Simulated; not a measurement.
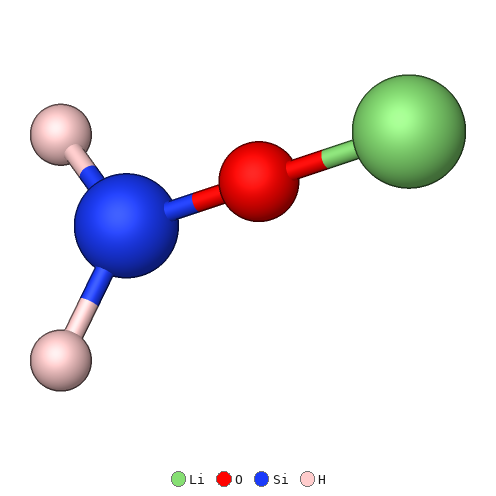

Charge +1, singlet. Computed geometry: PBE0-D4/def2-TZVP optimisation. No frequency run is at hand to confirm it as a minimum. Properties computed with RKS PBE0-D4/def2-TZVPP.

What does the calculation give?

The species is H₂LiOSi⁺.
- HOMO energy (Kohn–Sham orbital): −13.81 eV
- LUMO energy (Kohn–Sham orbital): −6.91 eV
- HOMO–LUMO gap: 6.90 eV

The PBE0-D4/def2-TZVPP run behind this (5 atoms in its input) took 0.8 s (wall time) on 2 threads of Arm Neoverse V2. The host was shared with other jobs. The program was a development build.
